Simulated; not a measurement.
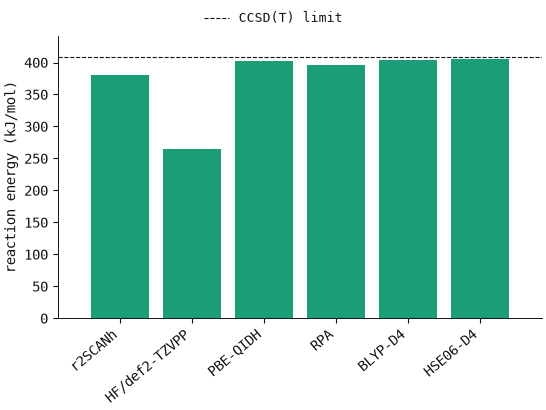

Electronic reaction energy of CH₅F₃GaN (C[NH2+][Ga-]([F])([F])[F]) → CH₂ ([CH2]) [triplet] + GaNH₃F₃ ([NH3+][Ga-]([F])([F])[F]) (SMILES in brackets) at several levels (functionals in def2-TZVPP unless a basis is named), isolated molecules at PBE0-D4 triple-zeta geometries, minima by their frequencies, no zero-point or thermal terms. The line is frozen-core CCSD(T) at the basis limit (MP2 extrapolated from triple and quadruple zeta, plus CCSD(T) less MP2 in a smaller set). PBE-QIDH and RPA hold a correlation term that converges slowly with the basis, so part of the distance to the limit is basis error. No dispersion term is added to r2SCANh and PBE-QIDH. The limit lies 10.0 kJ/mol from CCSD(T)/def2-TZVPP, so the line itself is uncertain by a part of that.

What range do the values span, the line included?

From 265.1 kJ/mol (HF/def2-TZVPP) to 408.5 kJ/mol (CCSD(T) limit).

Give the values.

```csv
level,kJ/mol,less CCSD(T) limit
r2SCANh,381.0,−27.6
HF/def2-TZVPP,265.1,−143.5
PBE-QIDH,402.6,−5.9
RPA,396.8,−11.8
BLYP-D4,403.8,−4.7
HSE06-D4,405.3,−3.3
CCSD(T) limit,408.5,0.0
```

Caveats: no scalar relativity up to krypton; outer-core shells are correlated without core-valence functions, which makes the correlated values less sure; other spin states of the triplet species weren't compared here.
